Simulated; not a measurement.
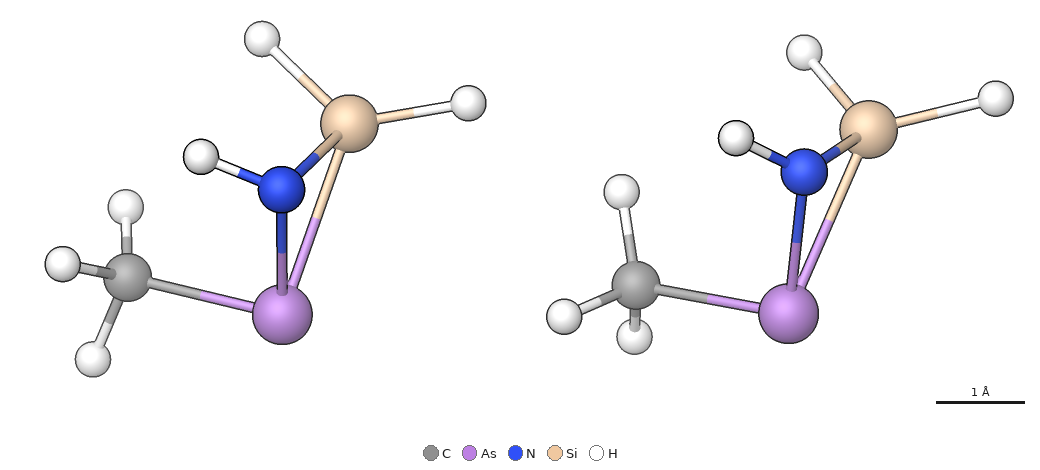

Two geometries of CH6AsNSi (coarse preliminary run), drawn at one scale. One is the start of a relaxation, the other its converged end. The picture is a ball-and-stick view, seen from a free direction.

All numbers below come from RKS PBE-D4/def2-SVP. Set-up: force threshold 0.03 eV/Å; at most 200 steps.

**Which one is relaxed?**

The right one is the relaxed one. The start comes from a force field. Over 11 accepted moves (12 points after the start) the energy falls by 60.8 kJ/mol. The largest force component goes from 2.9 to 0.019 eV/Å. The line search rejected the trial step at point 7 of the run, counted from 0. The atom that moves furthest after the best rigid fit is an H atom (0.68 Å). By element the largest moves are H 0.68 Å, As 0.26 Å, N 0.20 Å, C 0.16 Å, Si 0.07 Å. Some distances before and after: N–Si 1.878 → 1.740 Å, H–Si 1.396 → 1.500 Å, C–H 1.052 → 1.108 Å, As–C 1.955 → 2.011 Å. Among the angles between lasting bonds that change: Si–N–H 105.4° → 131.8°, H–Si–H 126.3° → 111.7°, As–N–H 108.1° → 122.1°. Among other motions, torsion angles change about As–C by about 40°.

The run behind this (10 atoms in its input) needed 18 s on 4 threads (processor not recorded). The program was a development build.
